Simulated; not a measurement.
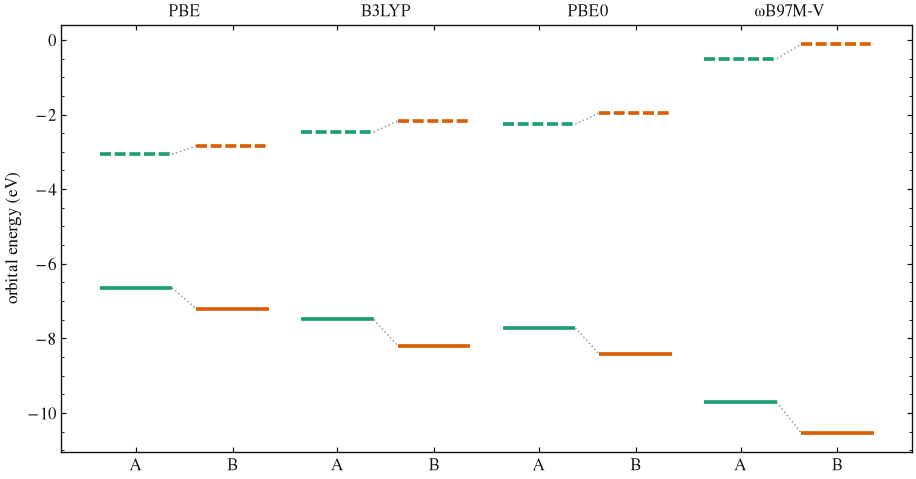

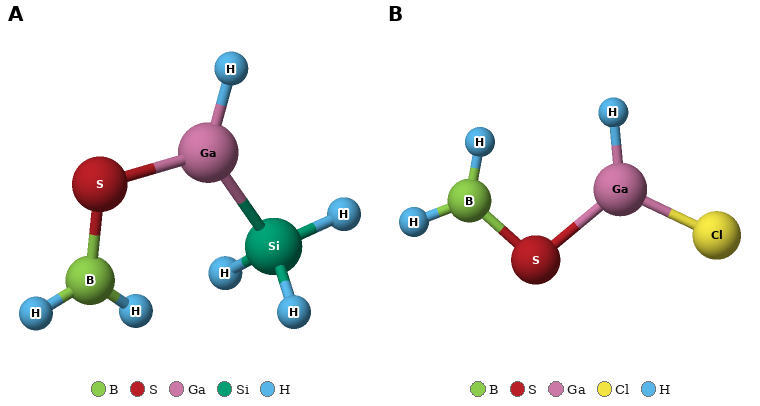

One change: A, GaBSiH₆S (SMILES B[S][GaH][SiH3]), becomes B, GaBH₃SCl (SMILES B[S][GaH][Cl]). SiH₃ on Ga is replaced by Cl. HOMO (solid) and LUMO (dashed) computed in def2-TZVPP at PBE0-D4/def2-TZVP geometries, both minima by their frequencies, gas phase.

**What does the change do to HOMO and LUMO?**

PBE: the HOMO falls by 0.57 eV, the LUMO rises by 0.22 eV, and the separation goes from 3.58 to 4.37 eV. B3LYP: the HOMO falls by 0.71 eV, the LUMO rises by 0.30 eV, and the separation goes from 5.02 to 6.03 eV. PBE0: the HOMO falls by 0.71 eV, the LUMO rises by 0.30 eV, and the separation goes from 5.46 to 6.47 eV. ωB97M-V: the HOMO falls by 0.82 eV, the LUMO rises by 0.39 eV, and the separation goes from 9.20 to 10.41 eV.

**Do the functionals agree on the effect?**

They agree on the direction for both levels; the HOMO shift lies between −0.82 and −0.57 eV and the LUMO shift between 0.22 and 0.39 eV, while the separations themselves differ by up to 6.0 eV between functionals.

Note: one conformer of each flexible molecule.
